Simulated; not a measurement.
**Run report: C₂H₅Zn, single-point calculation**

C₂H₅Zn, multiplicity 2, computed with HF/def2-SVP, UHF.

The geometry was optimised with r2SCAN/def2-SVP.

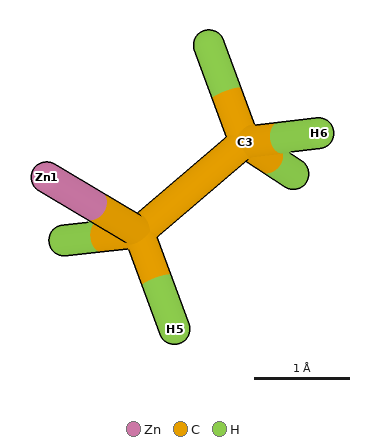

**Figure 1.** The input geometry (stick view, seen at a tilt; atoms are numbered from 1 in the order of the input). Sticks mark near contacts.

**Input**
```yaml
crystal:
  periodic: [false, false, false]
  atoms:
    - {symbol: Zn, position_ang: [0.517671, -0.453683, 0.210866]}
    - {symbol: C, position_ang: [-0.005839, -1.671666, -1.322262]}
    - {symbol: C, position_ang: [-1.159450, -1.132669, -2.153298]}
    - {symbol: H, position_ang: [-0.244749, -2.643690, -0.854892]}
    - {symbol: H, position_ang: [0.914620, -1.802742, -1.918850]}
    - {symbol: H, position_ang: [-0.922439, -0.157699, -2.611105]}
    - {symbol: H, position_ang: [-1.425849, -1.814837, -2.982780]}
    - {symbol: H, position_ang: [-2.074596, -0.993435, -1.553759]}
basis:
  gaussian:
    orbitals: def2-SVP
magnetization:
  spin_polarized: true
  initial_magnetization: 1
hamiltonian:
  xc: hf
```

Run as:
```bash
dft run in.yaml --threads 8 --pin off --max-ram 17400MiB --events-out events.jsonl --progress --plain --runs-dir runs
```

**The program's output**
```
Functional definition: HF
  name "HF"
  exchange = exact_x
  correlation = 0
854 factors; integrals over basis functions are off by at most 9.6e-4 eV
mean field evaluation 1: about -50504.7874 eV, gradient 1.9e1 eV
mean field evaluation 2: about -50504.8548 eV, gradient 1.9e1 eV
mean field evaluation 4: about -50507.0544 eV, gradient 2.4e0 eV
mean field evaluation 8: about -50507.1404 eV, gradient 2.1e-1 eV
mean field -50507.14302982 eV, -1856.1032713748 hartree, gradient 2.9e-5 eV, S^2 0.770296; 0 other end points of the search recorded, 0 dependent functions left out
reference -50507.14302982 eV, -1856.1032713748 hartree; 24, 23 occupied and 60, 61 virtual orbitals, 854 factors
Total energy: -50507.14302982 eV, -1856.1032713748 hartree
```

**Key numbers**

```json
{"quantity": "outcome", "value": "converged"}
{"quantity": "total energy", "value": "−1856.103271 hartree"}
{"quantity": "basis functions", "value": "84"}
{"quantity": "⟨S²⟩", "value": "0.770"}
{"quantity": "SCF solution under orbital rotations", "value": "stable"}
{"quantity": "hardware", "value": "8 threads of Arm Neoverse V1, 24 GiB of memory available, shared host"}
{"quantity": "peak memory", "value": "0.17 GiB"}
```

Timing: the run behind this (8 atoms in its input) needed 0.38 s of wall time on 8 threads of Arm Neoverse V1. The machine was shared, and the program was a development build.
